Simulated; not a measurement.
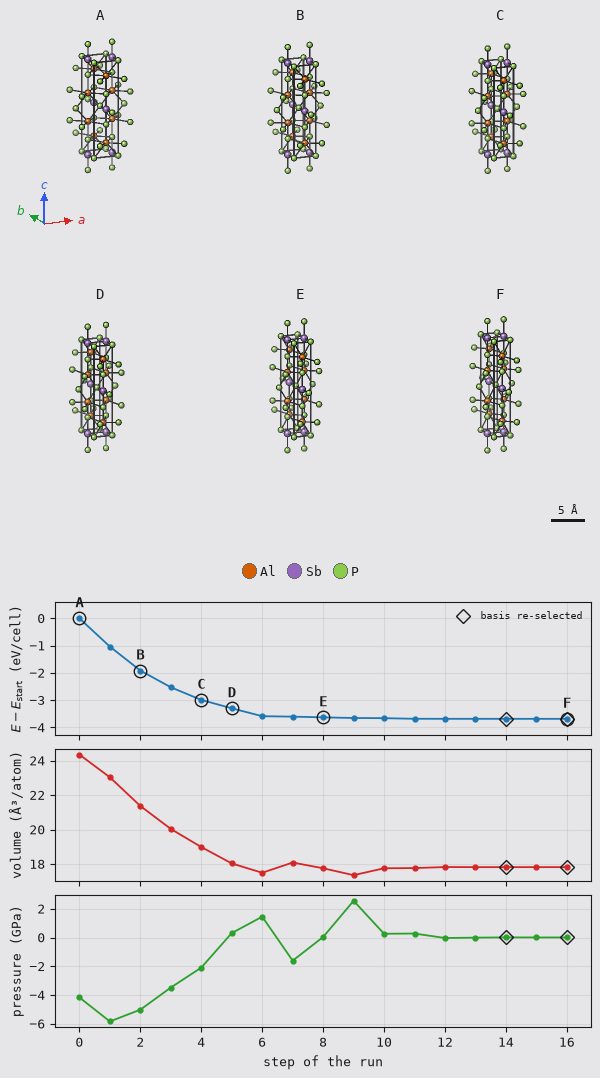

Frames of a relaxation of crystalline Al2SbP3 (built on the Ca2CuO3-71 type type), marked on the history of the run. The picture is a ball-and-stick view of the conventional cell (2 times the calculation's cell), seen slightly off an axis. Lengths and directions refer to the drawn axes.

Computed with DFT, PBEsol, plane waves, PAW. (plane-wave cutoff 420 eV; k-point mesh 8 × 8 × 8; occupations fermi dirac; smearing width 0.03 eV; no spin polarisation; cell and atoms relaxed; force threshold 0.01 eV/Å; at most 120 steps)

Q: Describe the path.

A: The largest moves relative to the cell, 0.26 Å, are those of P atoms. By element the largest moves are P 0.26 Å, Al 0.17 Å. Sb stays in place. The drawn cell changes as follows: a 4.069 → 2.744 Å (−32.6 %), b 4.735 → 5.126 Å (+8.3 %), c 15.169 → 15.202 Å (+0.2 %); the volume changes by −26.8 %. Some distances before and after: Sb–Sb 4.069 → 2.744 Å, P–P 4.069 → 2.744 Å, Al–P 2.895 → 2.476 Å, P–Sb 2.427 → 2.689 Å. The space group stays Immm (No. 71). After 14 accepted moves (16 points after the start) the energy has fallen by 3.684 eV per cell of the calculation. The largest force component goes from 1.9 to 0.00084 eV/Å. Pressure: −4.17 GPa at the start and 0.00 GPa at the end. The SCF was repeated twice at an unchanged geometry on a basis and grid sized afresh for the cell, which shifted the energy by 0.4 meV per cell of the calculation at most. Energy changes below include the shifts from bases selected anew. From step 0 to 2: P atoms move most (0.21 Å), volume −12.2 %, energy −1.915 eV per cell of the calculation. From step 2 to 4: P atoms move most (0.07 Å), volume −11.1 %, energy −1.076 eV per cell of the calculation. From step 4 to 5: volume −5.0 %, energy −0.308 eV per cell of the calculation. From step 5 to 8: Al atoms move most (0.07 Å), volume −1.6 %, energy −0.332 eV per cell of the calculation. From step 8 to 16: Al atoms move most (0.08 Å), volume +0.4 %, energy −53.9 meV per cell of the calculation.

Run time: the PBEsol relaxation behind this (6 atoms in its input) needed 2.6 min of wall time on 2 threads of Arm Neoverse V1, with a peak memory of 0.6 GiB. The command was `dft run input.yaml --threads 2 --pin off --max-ram 2211MiB --backend cpu --events-out ev --progress --plain --runs-dir out`. The host was shared, and the program was a development build.
